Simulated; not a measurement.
# Si5P: a trial structure relaxed, part 2 of 4

The task: take a trial cell of Si5P to zero force and stress.

DFT PBE, scalar-relativistic, plane waves, PAW. Earlier steps stand in the parts before.

**3. Coarse relaxation**

Contents of input.yaml:

```yaml
crystal:
  lattice:
    - [4.28556167, 0.0, 0.0]
    - [-2.14278083, 3.71140527, 0.0]
    - [0.0, 0.0, 7.06127772]
  atoms:
    - { symbol: Si, position: [0.33333333, 0.66666667, 0.19901908] }
    - { symbol: Si, position: [0.66666667, 0.33333333, 0.19901908] }
    - { symbol: Si, position: [0.66666667, 0.33333333, 0.80098092] }
    - { symbol: Si, position: [0.33333333, 0.66666667, 0.80098092] }
    - { symbol: Si, position: [0.0, 0.0, 0.0] }
    - { symbol: P, position: [0.0, 0.0, 0.5] }
basis:
  ecutwfc: 420
kpoints:
  mp_grid: { grid: [6, 6, 4] }
hamiltonian:
  xc: pbe
scf:
  occupations: { method: gaussian, width: 0.1 }
  lower_state_search: "off"
output:
  forces: true
  stress: true
  eigenvalues: true
relax:
  adjacent_minimum: "off"
  f_tol: 0.04
  max_steps: 70
  cell: { stress_tol: 0.4 }
```

Started as:

```sh
> dft run input.yaml --threads 1 --pin off --max-ram 2560MiB --backend cpu --events-out ev --progress --plain --runs-dir out
```

What it wrote:

```text
Warning: RAYON_NUM_THREADS=1 ignored (pool sized by the plan → 1); use --threads N
Engine: dft, x86_64-unknown-linux-gnu
Pseudopotentials: kind: paw
Pseudopotential: Si, paw, valence charge 4, recommended cutoff 420 eV (normal), Si.paw
Pseudopotential: P, paw, valence charge 5, recommended cutoff 420 eV (normal), P.paw
Functional definition: PBE
  parameter kappa = 0.804
  parameter beta = 0.06672455060314922
  exchange = pbe_x(kappa = kappa, mu = beta*pi^2/3)
  correlation = pbe_c(beta = beta)
Crystal: 6 atoms, lattice volume = 112.313 Å³
Basis set: ecut = 420 eV, 2189 PW (Γ), exchange–correlation on 60×60×96 points (8 copies of the dense FFT grid, shifted against one another)
Bands: 19, of which v1, the nominal top of the filled ones, is band 13 counted from 1 (12 counted from 0)
Symmetry: 24 space group operations
Space group: P6/mmm (ITA 191), of the structure as read, at distance tolerance 4.8e-5 Å
k-points: 21 of 144
Non-local potential: Si, projectors of the file, l = 0: 2, l = 1: 2, l = 2: 2
Non-local potential: P, projectors of the file, l = 0: 2, l = 1: 2, l = 2: 2
PAW form: soft (Blöchl's): semilocal exchange-correlation on the pseudo side does not see the compensation charge
PAW one-centre angular grid: Si, 110 points (default); XC on 64 Gauss nodes
PAW one-centre angular grid: P, 110 points (default); XC on 64 Gauss nodes
Initial density: superposition of atomic densities (neutral atoms: chi_scale 0, normalization atom), corrected by the library's trained network
Initial wavefunctions: pseudopotential atomic-orbital guess
Functional: x = pbe(κ = 0.804, μ = 0.2195149727645171), c = pbe(β = 0.06672455060314922)
SCF iter   1: F=—  HF=-3930.176861 eV  |F-HF|=—  |Δ(HF+E_count)|=         —  Δρ=7.42e-3  dr2=2.86e-1  ethr=1.77e-3  ⟨swp⟩=7.2  Hψ=2470  notcnv=0
preconditioner: auto → Resta (q_TF=auto, 2.124 Å⁻¹)  ε∞=6.9  [insulator: Δε(μ)=0.097 eV  Ē_g=7.224 eV  σ=0.100 eV  W_gap=0.51  n_scr=22 (ndim 8)  ℏωp=17.5 eV  f_vac=0.000  D(μ)=2.28/eV (n_scr^D=22)  ε∞_Penn≈6.9]
SCF iter   2: F=—  HF=-3930.150132 eV  |F-HF|=—  |Δ(HF+E_count)|=   2.67e-2  Δρ=3.45e-3  dr2=5.39e-2  ethr=1.15e-3  ⟨swp⟩=1.0  Hψ=568  notcnv=0
preconditioner: auto → Kerker (q_TF=auto, 2.124 Å⁻¹)  [metal: Δε(μ)=0.058 eV  Ē_g=7.222 eV  σ=0.100 eV  W_gap=0.29  n_scr=22 (ndim 8)  ℏωp=17.5 eV  f_vac=0.000  D(μ)=3.22/eV (n_scr^D=22)]
SCF iter   3: F=—  HF=-3930.144226 eV  |F-HF|=—  |Δ(HF+E_count)|=   5.91e-3  Δρ=4.57e-4  dr2=3.87e-4  ethr=2.15e-4  ⟨swp⟩=1.5  Hψ=390  notcnv=0
SCF iter   4: F=—  HF=-3930.144301 eV  |F-HF|=—  |Δ(HF+E_count)|=   7.47e-5  Δρ=1.40e-4  dr2=6.29e-5  ethr=1.55e-6  ⟨swp⟩=2.2  Hψ=593  notcnv=0
SCF iter   5: F=—  HF=-3930.144244 eV  |F-HF|=—  |Δ(HF+E_count)|=   5.65e-5  Δρ=2.18e-5  dr2=5.85e-7  ethr=2.51e-7  ⟨swp⟩=1.5  Hψ=427  notcnv=0
SCF iter   6: F=-3930.144245 eV  HF=-3930.144245 eV  |F-HF|=2.59e-8  |Δ(HF+E_count)|=   2.22e-7  Δρ=4.26e-6  dr2=4.86e-8  ethr=4.00e-10  ⟨swp⟩=9.7  Hψ=2284  notcnv=0
SCF 1 converged in 6 iterations: F = -3930.144245 eV  dr2 = 4.86e-8
relax step   1: F+E_penalty+E_count = -3930.14424468 eV  Δ(F+E_penalty+E_count) = +0.000e0 eV  max|allowed force component| = 5.110e-1 eV/Å  Δτ_max = 0.0000 Å  P = -7.938 GPa  Ω = 112.313 Å³  (6 SCF iters, dr2 threshold 1.00e-7 eV, accepted)
Crystal: 6 atoms, lattice volume = 101.778 Å³
Basis set: ecut = 420 eV, 1985 PW (Γ), exchange–correlation on 60×60×96 points (8 copies of the dense FFT grid, shifted against one another)
Initial density: handed on by an earlier stage of this run
Initial wavefunctions: those handed on with the density
iter 1 solved again at ethr=4.63e-4 eV; its pass at ethr=3.10e-3 eV (dr2=1.16e-1 eV) is discarded
SCF iter   1: F=—  HF=-3930.834098 eV  |F-HF|=—  |Δ(HF+E_count)|=         —  Δρ=7.15e-3  dr2=1.17e-1  ethr=4.63e-4  ⟨swp⟩=1.0  Hψ=2759  notcnv=0
preconditioner: auto → Kerker (q_TF=auto, 2.159 Å⁻¹)  [metal: Δε(μ)=0.050 eV  Ē_g=7.631 eV  σ=0.100 eV  W_gap=0.28  n_scr=22 (ndim 8)  ℏωp=18.4 eV  f_vac=0.000  D(μ)=2.00/eV (n_scr^D=10)]
SCF iter   2: F=—  HF=-3930.814336 eV  |F-HF|=—  |Δ(HF+E_count)|=   1.98e-2  Δρ=3.70e-3  dr2=2.35e-2  ethr=4.63e-4  ⟨swp⟩=1.1  Hψ=401  notcnv=0
SCF iter   3: F=—  HF=-3930.808689 eV  |F-HF|=—  |Δ(HF+E_count)|=   5.65e-3  Δρ=9.98e-4  dr2=2.33e-3  ethr=9.40e-5  ⟨swp⟩=1.9  Hψ=592  notcnv=0
SCF iter   4: F=—  HF=-3930.808215 eV  |F-HF|=—  |Δ(HF+E_count)|=   4.74e-4  Δρ=2.47e-4  dr2=1.32e-4  ethr=9.33e-6  ⟨swp⟩=2.2  Hψ=645  notcnv=0
SCF iter   5: F=—  HF=-3930.808166 eV  |F-HF|=—  |Δ(HF+E_count)|=   4.96e-5  Δρ=4.73e-5  dr2=3.69e-6  ethr=5.28e-7  ⟨swp⟩=2.5  Hψ=634  notcnv=0
SCF iter   6: F=-3930.808166 eV  HF=-3930.808166 eV  |F-HF|=1.72e-9  |Δ(HF+E_count)|=   6.88e-7  Δρ=6.37e-6  dr2=4.52e-8  ethr=2.40e-9  ⟨swp⟩=6.3  Hψ=1944  notcnv=0
the search or the solves at the SCF's close seem to have found levels that the self-consistency loop had missed (the run counts 1). By its estimate they hold under 1e-12 electrons; where the run keeps them, the occupations were computed again with them
SCF 2 converged in 6 iterations: F = -3930.808166 eV  dr2 = 4.52e-8
relax step   2: F+E_penalty+E_count = -3930.80816646 eV  Δ(F+E_penalty+E_count) = -6.639e-1 eV  max|allowed force component| = 4.366e-1 eV/Å  Δτ_max = 0.1151 Å  P = -5.161 GPa  Ω = 101.778 Å³  energy of the carried Pulay correction = +1.429e-3 eV  (6 SCF iters, dr2 threshold 6.00e-7 eV, accepted)
Crystal: 6 atoms, lattice volume = 93.341 Å³
Basis set: ecut = 420 eV, 1797 PW (Γ), exchange–correlation on 60×60×96 points (8 copies of the dense FFT grid, shifted against one another)
iter 1 solved again at ethr=1.79e-4 eV; its pass at ethr=3.10e-3 eV (dr2=4.49e-2 eV) is discarded
SCF iter   1: F=—  HF=-3931.165909 eV  |F-HF|=—  |Δ(HF+E_count)|=         —  Δρ=5.92e-3  dr2=4.67e-2  ethr=1.79e-4  ⟨swp⟩=1.0  Hψ=2792  notcnv=0
preconditioner: auto → Kerker (q_TF=auto, 2.190 Å⁻¹)  [metal: Δε(μ)=0.034 eV  Ē_g=8.029 eV  σ=0.100 eV  W_gap=0.18  n_scr=22 (ndim 8)  ℏωp=19.2 eV  f_vac=0.000  D(μ)=0.98/eV (n_scr^D=2)]
SCF iter   2: F=—  HF=-3931.155597 eV  |F-HF|=—  |Δ(HF+E_count)|=   1.03e-2  Δρ=3.31e-3  dr2=1.35e-2  ethr=1.79e-4  ⟨swp⟩=1.1  Hψ=408  notcnv=0
SCF iter   3: F=—  HF=-3931.151642 eV  |F-HF|=—  |Δ(HF+E_count)|=   3.95e-3  Δρ=4.80e-4  dr2=3.69e-4  ethr=5.42e-5  ⟨swp⟩=2.4  Hψ=645  notcnv=0
SCF iter   4: F=—  HF=-3931.151551 eV  |F-HF|=—  |Δ(HF+E_count)|=   9.12e-5  Δρ=1.44e-4  dr2=3.50e-5  ethr=1.48e-6  ⟨swp⟩=2.1  Hψ=657  notcnv=0
SCF iter   5: F=—  HF=-3931.151547 eV  |F-HF|=—  |Δ(HF+E_count)|=   4.08e-6  Δρ=2.66e-5  dr2=7.91e-7  ethr=1.40e-7  ⟨swp⟩=2.4  Hψ=666  notcnv=0
SCF iter   6: F=-3931.151547 eV  HF=-3931.151547 eV  |F-HF|=4.82e-10  |Δ(HF+E_count)|=   1.46e-7  Δρ=5.25e-6  dr2=2.62e-8  ethr=2.40e-9  ⟨swp⟩=5.7  Hψ=1808  notcnv=0
the search or the solves at the SCF's close seem to have found levels that the self-consistency loop had missed (the run counts 1). By its estimate they hold under 1e-12 electrons; where the run keeps them, the occupations were computed again with them
SCF 3 converged in 6 iterations: F = -3931.151547 eV  dr2 = 2.62e-8
relax step   3: F+E_penalty+E_count = -3931.15154704 eV  Δ(F+E_penalty+E_count) = -3.434e-1 eV  max|allowed force component| = 2.546e-1 eV/Å  Δτ_max = 0.1124 Å  P = -0.629 GPa  Ω = 93.341 Å³  energy of the carried Pulay correction = +2.680e-3 eV  (6 SCF iters, dr2 threshold 6.00e-7 eV, accepted)
Crystal: 6 atoms, lattice volume = 90.274 Å³
Basis set: ecut = 420 eV, 1737 PW (Γ), exchange–correlation on 60×60×96 points (8 copies of the dense FFT grid, shifted against one another)
iter 1 solved again at ethr=7.94e-4 eV; its pass at ethr=3.10e-3 eV (dr2=1.99e-1 eV) is discarded
SCF iter   1: F=—  HF=-3931.258712 eV  |F-HF|=—  |Δ(HF+E_count)|=         —  Δρ=6.49e-3  dr2=2.02e-1  ethr=7.94e-4  ⟨swp⟩=1.0  Hψ=2852  notcnv=0
preconditioner: auto → Kerker (q_TF=auto, 2.203 Å⁻¹)  [metal: Δε(μ)=0.090 eV  Ē_g=8.141 eV  σ=0.100 eV  W_gap=0.47  n_scr=22 (ndim 8)  ℏωp=19.5 eV  f_vac=0.000  D(μ)=2.98/eV (n_scr^D=22)]
SCF iter   2: F=—  HF=-3931.233397 eV  |F-HF|=—  |Δ(HF+E_count)|=   2.53e-2  Δρ=3.54e-3  dr2=5.47e-2  ethr=7.94e-4  ⟨swp⟩=1.1  Hψ=410  notcnv=0
SCF iter   3: F=—  HF=-3931.223693 eV  |F-HF|=—  |Δ(HF+E_count)|=   9.70e-3  Δρ=6.43e-4  dr2=5.44e-4  ethr=2.19e-4  ⟨swp⟩=2.3  Hψ=545  notcnv=0
SCF iter   4: F=—  HF=-3931.223636 eV  |F-HF|=—  |Δ(HF+E_count)|=   5.70e-5  Δρ=2.09e-4  dr2=3.44e-5  ethr=2.18e-6  ⟨swp⟩=2.3  Hψ=626  notcnv=0
SCF iter   5: F=-3931.223634 eV  HF=-3931.223634 eV  |F-HF|=2.09e-7  |Δ(HF+E_count)|=   1.44e-6  Δρ=2.16e-5  dr2=4.81e-7  ethr=2.40e-9  ⟨swp⟩=5.2  Hψ=2302  notcnv=0
SCF 4 converged in 5 iterations: F = -3931.223634 eV  dr2 = 4.81e-7
relax step   4: F+E_penalty+E_count = -3931.22363427 eV  Δ(F+E_penalty+E_count) = -7.209e-2 eV  max|allowed force component| = 1.022e-1 eV/Å  Δτ_max = 0.1490 Å  P = +0.443 GPa  Ω = 90.274 Å³  energy of the carried Pulay correction = +3.161e-3 eV  (5 SCF iters, dr2 threshold 6.00e-7 eV, accepted)
Crystal: 6 atoms, lattice volume = 87.302 Å³
Basis set: ecut = 420 eV, 1669 PW (Γ), exchange–correlation on 60×60×96 points (8 copies of the dense FFT grid, shifted against one another)
iter 1 solved again at ethr=7.79e-5 eV; its pass at ethr=3.10e-3 eV (dr2=1.95e-2 eV) is discarded
SCF iter   1: F=—  HF=-3931.206936 eV  |F-HF|=—  |Δ(HF+E_count)|=         —  Δρ=3.73e-3  dr2=1.95e-2  ethr=7.79e-5  ⟨swp⟩=1.1  Hψ=2691  notcnv=0
preconditioner: auto → Kerker (q_TF=auto, 2.215 Å⁻¹)  [metal: Δε(μ)=0.086 eV  Ē_g=8.237 eV  σ=0.100 eV  W_gap=0.45  n_scr=22 (ndim 8)  ℏωp=19.9 eV  f_vac=0.000  D(μ)=4.46/eV (n_scr^D=40)]
SCF iter   2: F=—  HF=-3931.202945 eV  |F-HF|=—  |Δ(HF+E_count)|=   3.99e-3  Δρ=2.03e-3  dr2=5.45e-3  ethr=7.79e-5  ⟨swp⟩=1.0  Hψ=399  notcnv=0
SCF iter   3: F=—  HF=-3931.201389 eV  |F-HF|=—  |Δ(HF+E_count)|=   1.56e-3  Δρ=2.20e-4  dr2=5.18e-5  ethr=2.18e-5  ⟨swp⟩=2.6  Hψ=653  notcnv=0
SCF iter   4: F=—  HF=-3931.201344 eV  |F-HF|=—  |Δ(HF+E_count)|=   4.46e-5  Δρ=5.84e-5  dr2=2.26e-6  ethr=2.07e-7  ⟨swp⟩=2.2  Hψ=667  notcnv=0
SCF iter   5: F=-3931.201344 eV  HF=-3931.201344 eV  |F-HF|=1.04e-8  |Δ(HF+E_count)|=   2.07e-7  Δρ=1.03e-5  dr2=7.72e-8  ethr=2.40e-9  ⟨swp⟩=6.1  Hψ=1948  notcnv=0
the search or the solves at the SCF's close seem to have found levels that the self-consistency loop had missed (the run counts 1). By its estimate they hold under 1e-12 electrons; where the run keeps them, the occupations were computed again with them
SCF 5 converged in 5 iterations: F = -3931.201344 eV  dr2 = 7.72e-8
relax step   5: F+E_penalty+E_count = -3931.20134433 eV  Δ(F+E_penalty+E_count) = +2.229e-2 eV  max|allowed force component| = 1.175e-1 eV/Å  Δτ_max = 0.0086 Å  P = +3.031 GPa  Ω = 87.302 Å³  energy of the carried Pulay correction = +3.641e-3 eV  (5 SCF iters, dr2 threshold 6.00e-7 eV, rejected (line search))
Crystal: 6 atoms, lattice volume = 90.115 Å³
Basis set: ecut = 420 eV, 1693 PW (Γ), exchange–correlation on 60×60×96 points (8 copies of the dense FFT grid, shifted against one another)
iter 1 solved again at ethr=5.99e-5 eV; its pass at ethr=3.10e-3 eV (dr2=1.50e-2 eV) is discarded
SCF iter   1: F=—  HF=-3931.249382 eV  |F-HF|=—  |Δ(HF+E_count)|=         —  Δρ=2.21e-3  dr2=1.45e-2  ethr=5.99e-5  ⟨swp⟩=1.0  Hψ=2608  notcnv=0
preconditioner: auto → Resta (q_TF=auto, 2.203 Å⁻¹)  ε∞=6.8  [insulator: Δε(μ)=0.140 eV  Ē_g=8.099 eV  σ=0.100 eV  W_gap=0.64  n_scr=22 (ndim 8)  ℏωp=19.6 eV  f_vac=0.000  D(μ)=1.67/eV (n_scr^D=8)  ε∞_Penn≈6.8]
SCF iter   2: F=—  HF=-3931.246360 eV  |F-HF|=—  |Δ(HF+E_count)|=   3.02e-3  Δρ=9.44e-4  dr2=1.83e-3  ethr=5.79e-5  ⟨swp⟩=1.5  Hψ=466  notcnv=0
SCF iter   3: F=—  HF=-3931.245948 eV  |F-HF|=—  |Δ(HF+E_count)|=   4.12e-4  Δρ=2.11e-4  dr2=3.21e-5  ethr=7.31e-6  ⟨swp⟩=2.3  Hψ=570  notcnv=0
SCF iter   4: F=—  HF=-3931.245899 eV  |F-HF|=—  |Δ(HF+E_count)|=   4.86e-5  Δρ=4.30e-5  dr2=2.43e-6  ethr=1.28e-7  ⟨swp⟩=2.4  Hψ=655  notcnv=0
SCF iter   5: F=—  HF=-3931.245898 eV  |F-HF|=—  |Δ(HF+E_count)|=   9.23e-7  Δρ=1.01e-5  dr2=1.20e-7  ethr=9.71e-9  ⟨swp⟩=2.6  Hψ=658  notcnv=0
SCF iter   6: F=-3931.245898 eV  HF=-3931.245898 eV  |F-HF|=3.46e-11  |Δ(HF+E_count)|=   8.08e-9  Δρ=2.12e-6  dr2=2.68e-9  ethr=1.54e-11  ⟨swp⟩=4.0  Hψ=1888  notcnv=0
the search or the solves at the SCF's close seem to have found levels that the self-consistency loop had missed (the run counts 1). By its estimate they hold under 1e-12 electrons; where the run keeps them, the occupations were computed again with them
SCF 6 converged in 6 iterations: F = -3931.245898 eV  dr2 = 2.68e-9
relax step   6: F+E_penalty+E_count = -3931.24589840 eV  Δ(F+E_penalty+E_count) = -2.226e-2 eV  max|allowed force component| = 2.706e-2 eV/Å  Δτ_max = 0.0244 Å  P = -0.021 GPa  Ω = 90.115 Å³  energy of the carried Pulay correction = +3.186e-3 eV  (6 SCF iters, accepted)
Basis set: ecut = 420 eV, 1693 PW (Γ), exchange–correlation on 60×60×80 points (8 copies of the dense FFT grid, shifted against one another)
Initial wavefunctions: pseudopotential atomic-orbital guess (no wavefunctions were taken with the density)
iter 1 solved again at ethr=1.33e-7 eV; its pass at ethr=3.10e-3 eV (dr2=3.32e-5 eV) is discarded
SCF iter   1: F=—  HF=-3931.244989 eV  |F-HF|=—  |Δ(HF+E_count)|=         —  Δρ=4.90e-5  dr2=1.78e-7  ethr=1.33e-7  ⟨swp⟩=3.0  Hψ=3551  notcnv=0
preconditioner: auto → Resta (q_TF=auto, 2.203 Å⁻¹)  ε∞=6.8  [insulator: Δε(μ)=0.136 eV  Ē_g=8.099 eV  σ=0.100 eV  W_gap=0.63  n_scr=22 (ndim 8)  ℏωp=19.6 eV  f_vac=0.000  D(μ)=1.67/eV (n_scr^D=8)  ε∞_Penn≈6.8]
SCF iter   2: F=—  HF=-3931.244986 eV  |F-HF|=—  |Δ(HF+E_count)|=   2.65e-6  Δρ=2.56e-5  dr2=4.93e-8  ethr=7.11e-10  ⟨swp⟩=2.0  Hψ=656  notcnv=0
SCF iter   3: F=-3931.244987 eV  HF=-3931.244987 eV  |F-HF|=3.62e-10  |Δ(HF+E_count)|=   6.47e-7  Δρ=1.02e-6  dr2=3.96e-10  ethr=1.54e-11  ⟨swp⟩=4.6  Hψ=1886  notcnv=0
SCF 7 converged in 3 iterations: F = -3931.244987 eV  dr2 = 3.96e-10
relax step   7: F+E_penalty+E_count = -3931.24498665 eV  Δ(F+E_penalty+E_count) = +9.118e-4 eV  max|allowed force component| = 2.701e-2 eV/Å  Δτ_max = 0.0000 Å  P = -0.041 GPa  Ω = 90.115 Å³  stress off target by 2.81e-1 GPa  SCF on the basis re-selected at this cell (its energy is not comparable with the rows above)  (3 SCF iters)
basis re-selected at this cell: Δ(F+E_penalty+E_count) = +9.118e-4 eV, ΔP = -0.020 GPa vs the last step (what re-selecting the basis moved, of the pressure what is left beyond the Pulay correction that the steps carried, after the strain that the cell walked since its last selection, with what the two solves' SCF thresholds leave and, on support functions, any second-order correction that the steps lacked; it is no measure of the basis error at this ecutwfc). The dense FFT grid was sized anew with the basis: this SCF ran on 30×30×40 points, the steps before it on 30×30×48, so part of this shift can come from that change (see relax.cell in the input reference). This SCF's stress stands 2.81e-1 GPa from its target on what of the cell is left free (relax.cell.stress_tol is 4.00e-1 GPa) and its largest allowed force component is 2.70e-2 eV/Å (relax.f_tol is 4.00e-2 eV/Å): within both
SCF converged after 3 iterations
Free energy (F): -3931.244987 eV
Harris-Foulkes:  -3931.244987 eV  (|F-HF|=3.62e-10)
Internal energy: -3931.236647 eV  (E = F + TS)
E sigma→0 (E₀):  -3931.240817 eV
Entropy (-TS):   -0.008340 eV (-1.390 meV/atom)
Fermi energy:    10.049329 eV
--- Per-component energies (eV) ---
  E_band       = 111.627329
  E_kinetic    = 273.145403
  E_local      = -29.369812  (includes V_loc(G=0)·N_el)
  E_nonlocal   = 160.701901
  E_hartree    = 11.401802
  E_xc         = -340.417556
  E_vxc        = -298.533595  (∫ρ·V_xc dr)
  E_paw        = -3130.153788  (= ΣΔE_a)
  E_vpaw       = -17.120214  (= ΣTr[D̂ρ^β])
  E_aug_tail   = 0.000040  (compensation charges beyond the density's cutoff)
  E_ewald      = -876.544637
  E_smearing   = -0.008340  (= −TS)
  E_closure    = 0.000000  (closes the sum)
  Σ components = -3931.244987   (vs F -3931.244987, Δ=0.00e0)
--- Forces (eV/Å), atoms counted from 1 ---
  atom   1  Si    -0.00000000    -0.00000000    -0.02701282
  atom   2  Si     0.00000000     0.00000000    -0.02701282
  atom   3  Si     0.00000000     0.00000000     0.02701282
  atom   4  Si    -0.00000000    -0.00000000     0.02701282
  atom   5  Si    -0.00000000     0.00000000     0.00000000
  atom   6  P      0.00000000     0.00000000     0.00000000
  max |Σ_I F_I| component: 2.08e-17 eV/Å
--- Stress (GPa, compression-positive) ---
       -0.202708       0.000000       0.000000
        0.000000      -0.202708       0.000000
        0.000000       0.000000       0.281026
  P = ⅓ Tr σ = -0.0415 GPa (-0.415 kbar)
--- Band table (eV; the first three rows and the last of 21) ---
  k-point 0: bands = ["-4.3131", "-0.6585", "0.0593", "5.4368", "6.3827", "6.3827", "6.5149", "6.5149", "7.3056", "8.5963", "8.5963", "9.5903", "9.9538", "9.9538", "10.1329", "10.8403", "10.8403", "11.0498", "11.0780"]
  k-point 1: bands = ["-4.0811", "-2.0014", "1.7870", "5.4333", "6.5878", "6.5878", "6.7196", "6.7196", "7.5528", "8.1151", "8.1151", "8.3028", "8.7254", "8.7254", "8.8546", "9.5064", "11.9593", "12.5418", "12.5418"]
  k-point 2: bands = ["-3.6114", "-2.9439", "3.4170", "4.9356", "6.9476", "6.9476", "7.2689", "7.2689", "7.3401", "7.3401", "7.3655", "7.8492", "7.9090", "7.9090", "8.2341", "8.3514", "13.8175", "14.6271", "14.6271"]
  k-point 20: bands = ["-1.1363", "0.6143", "0.6143", "0.6639", "0.6639", "0.7228", "7.0594", "7.7755", "8.4549", "8.4549", "8.8455", "8.8455", "10.4848", "10.9324", "10.9324", "11.1066", "11.4770", "11.4770", "16.9370"]
--- Relaxed structure (6 steps of the walk, 5 accepted, 1 SCFs on fresh bases) ---
  F+E_penalty+E_count = -3931.24498665 eV   max|allowed force component| = 2.701e-2 eV/Å   (the final SCF, on the basis selected at the relaxed cell)
  cell:  # Å, volume = 90.1152 Å³
    - [4.185422377989916, -2.8192976450836504e-9, 0.0]
    - [-2.0927111865533745, 3.624682106316791, 0.0]
    - [0.0, 0.0, 5.940034247899057]
  atoms:
    - { symbol: Si, position: [0.3333333333333333, 0.6666666666666665, 0.24886103961385583] }
    - { symbol: Si, position: [0.6666666666666665, 0.33333333333333326, 0.24886103961385583] }
    - { symbol: Si, position: [0.6666666666666665, 0.33333333333333326, 0.7511389603861444] }
    - { symbol: Si, position: [0.3333333333333333, 0.6666666666666665, 0.7511389603861444] }
    - { symbol: Si, position: [-2.8794481061272396e-34, 6.450489051275444e-35, 0.0] }
    - { symbol: P, position: [2.613878774048807e-35, 2.8072240160638955e-34, 0.5000000000000001] }
```

It took 25 s on 1 thread of Intel Xeon at 2.70GHz, shared host; peak memory 0.39 GiB.

The steps of the relaxation:

```csv
step,E - E(step 1) (eV/cell),largest force component (eV/Å),pressure (GPa),volume (Å³)
1,0.0000,0.5110,-7.94,112.31
2,-0.6639,0.4366,-5.16,101.78
3,-1.0073,0.2546,-0.63,93.34
4,-1.0794,0.1022,0.44,90.27
5,-1.0571,0.1175,3.03,87.30
6,-1.1017,0.0271,-0.02,90.12
7,-1.1007,0.0270,-0.04,90.12
```

Step 1 is the start. Step 7 repeats the geometry before it on a plane-wave basis chosen anew for that cell, so its energy need not be comparable with the rows above. Step 5 was tried and not accepted.

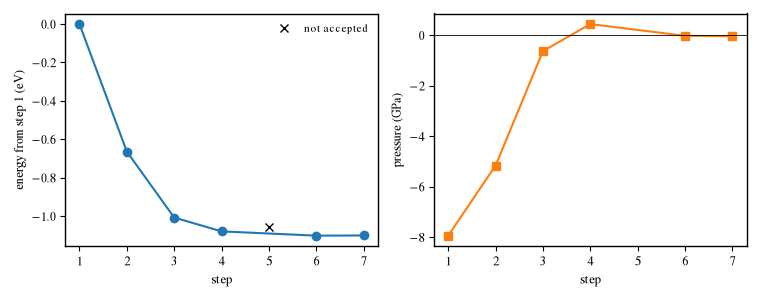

Energy and pressure along the relaxation.

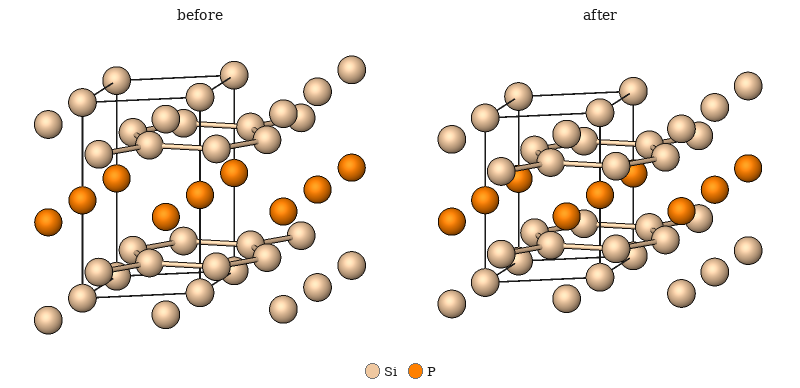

Before and after, at one scale.

|  | before | after | change |
| --- | --- | --- | --- |
| a (Å) | 4.286 | 4.185 | -2.3 % |
| b (Å) | 4.286 | 4.185 | -2.3 % |
| c (Å) | 7.061 | 5.940 | -15.9 % |
| volume (Å³/atom) | 18.72 | 15.02 | -19.8 % |
| shortest distance (Å) | 2.474 | 2.416 | -2.3 % |
| space group (0.01 Å) | P6/mmm | P6/mmm | same |

Forces and stress were held to the start's 24 operations: a distortion of lower symmetry was not tested.

(Part 2 of 4 ends here.)
